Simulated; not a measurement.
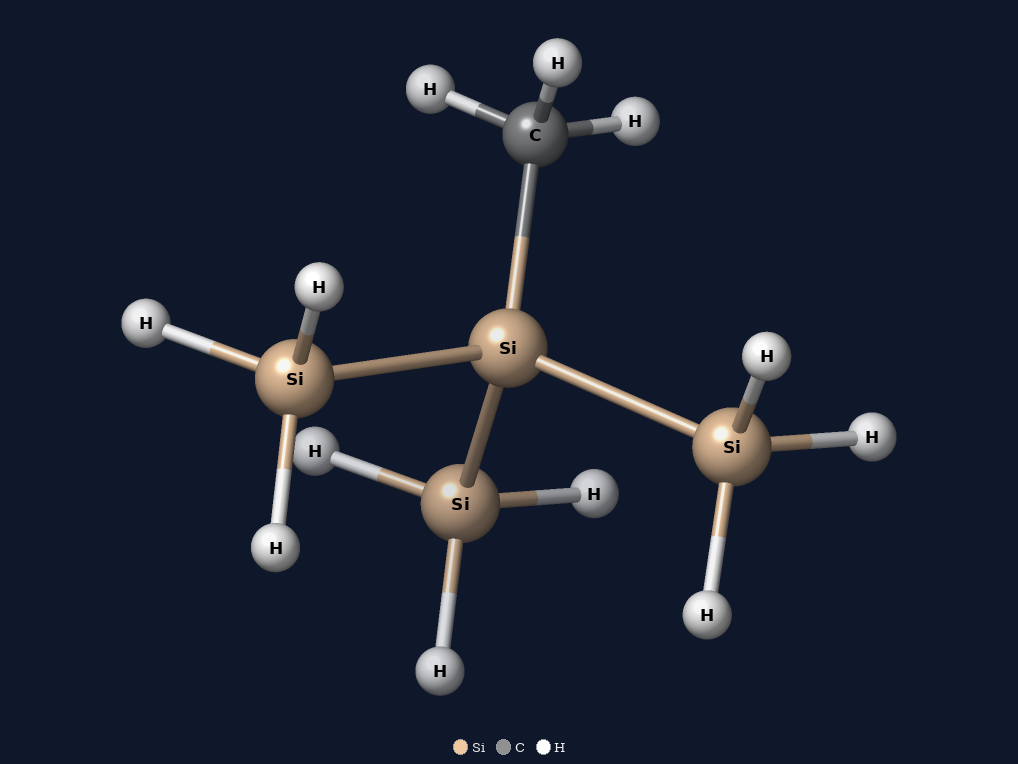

Rendered structure (ball-and-stick style).

The computed structure is the end point of a PBE0-D4/def2-TZVP optimisation.

Description:

Formula CH₁₂Si₄. This geometry has C3v symmetry. Coordination: 4 Si tetrahedral; 1 C tetrahedral.

The PBE0-D4/def2-TZVP relaxation behind this (17 atoms in its input) took 55 s of wall time on one NVIDIA H100 GPU, with 4 threads of AMD EPYC 7R13. The host and GPU were shared, and the program was a development build.
